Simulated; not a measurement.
# Charge states of Hf_B in BN

Hf on a B site (Hf_B) in BN (F4̄3m), in a supercell of 128 atoms. The total energies were computed with r²SCAN. Formation energies are given with chemical potentials of the pure elements. For B that is the B-rich limit. Other conditions shift all charge states alike, by an amount that depends on the compounds of Hf too. Each straight piece belongs to one charge state, whose charge is the slope; dots mark the transition levels.

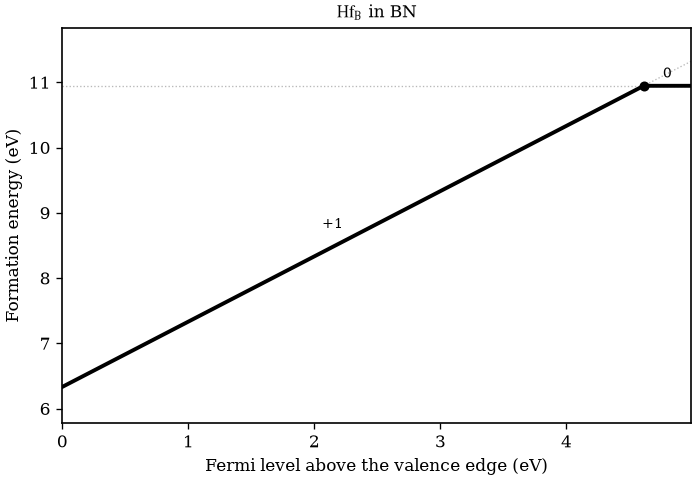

From the valence edge to the conduction edge the lowest charge state goes +1 → 0. The transition level is ε(+1/0) = 4.61 eV above the valence edge.

Charge states from +1 to −1 were run. In charge state −1 carriers would sit in a band of the host, so it is left out. Charged states carry corrections for the periodic images and the potential's zero, of up to 0.81 eV. The gap is 4.99 eV in r²SCAN, as a rule still less than the measured one. The chemical potential of Hf is that of the pure element; where a compound with the host's elements holds it more firmly, the true limit is lower, which raises all these energies alike and leaves the levels alone.

Measured cost of this study's runs, whether or not they are used above, all on 4 threads of Arm Neoverse V2, shared host:

| run | level | formula | atoms | charge | k-mesh | cutoff | runs | wall time |
| --- | --- | --- | --- | --- | --- | --- | --- | --- |
| relaxation of atoms | r2SCAN | HfB63N64 | 128 | -1 | 1×1×1 | 500 eV | 1 | 7.4 min |
| relaxation of atoms | r2SCAN, spin-polarised | HfB63N64 | 128 | 0 | 1×1×1 | 500 eV | 1 | 11 min |
| relaxation of atoms | r2SCAN | HfB63N64 | 128 | +1 | 1×1×1 | 500 eV | 1 | 3 min |
| relaxation of atoms | r2SCAN, spin-polarised | HfB63N64 | 128 | -1 | 1×1×1 | 500 eV | 1 | 11 min |
| relaxation of atoms | r2SCAN | BN | 128 | 0 | 1×1×1 | 500 eV | 1 | 58 s |
| SCF and bands | r2SCAN | BN | 2 | 0 | 13×13×13 | 500 eV | 2 | 1.8 to 1.9 s each |
| SCF, from a saved state | r2SCAN | HfB63N64 | 128 | -1 | 2×2×2 | 500 eV | 1 | 2.9 min |
| SCF, from a saved state | r2SCAN, spin-polarised | HfB63N64 | 128 | 0 | 2×2×2 | 500 eV | 3 | 6 to 19 min each |
| SCF and fields at the nuclei, from a saved state | r2SCAN, spin-polarised | HfB63N64 | 128 | 0 | 2×2×2 | 500 eV | 1 | 6.5 min |
| SCF, from a saved state | r2SCAN | HfB63N64 | 128 | +1 | 2×2×2 | 500 eV | 1 | 2.7 min |
| SCF and fields at the nuclei, from a saved state | r2SCAN, spin-polarised | HfB63N64 | 128 | -1 | 2×2×2 | 500 eV | 1 | 7 min |
| SCF | r2SCAN | BN | 128 | 0 | 2×2×2 | 500 eV | 1 | 74 s |
| place-levels (post-processing) | r2SCAN | HfB63N64 | 128 | 0 | – | – | 1 | 0.89 s |

Each time is that of one step. Some steps read the files of earlier runs, which need not all be listed here.
